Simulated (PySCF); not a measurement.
| atom | x (Å) | y (Å) | z (Å) |
| --- | --- | --- | --- |
| P | 0.0000 | 0.0000 | -0.5098 |
| O | 0.0000 | 0.0000 | 0.9872 |

All numbers below come from PySCF 2.14.0, PBE0/pcseg-1, non-relativistic, at a bond length of 1.497 Å.

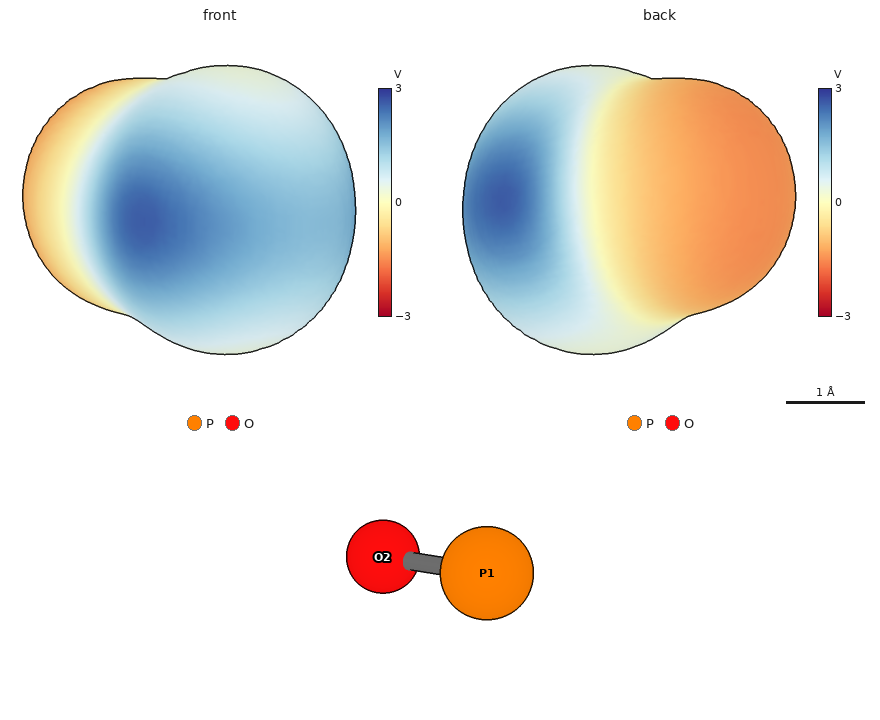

PO (doublet). The electrostatic potential painted on the density surface at 0.004 e/bohr³, seen from the front and from behind; the colour scale runs from red (negative) to blue (positive). The bare structure is drawn below in the same view.

> Where is the surface potential most negative and most positive?

The most negative region (about −1.5 V) lies over O2, the most positive (about +2.6 V) over P1. O2 is a likely acceptor of a hydrogen bond.
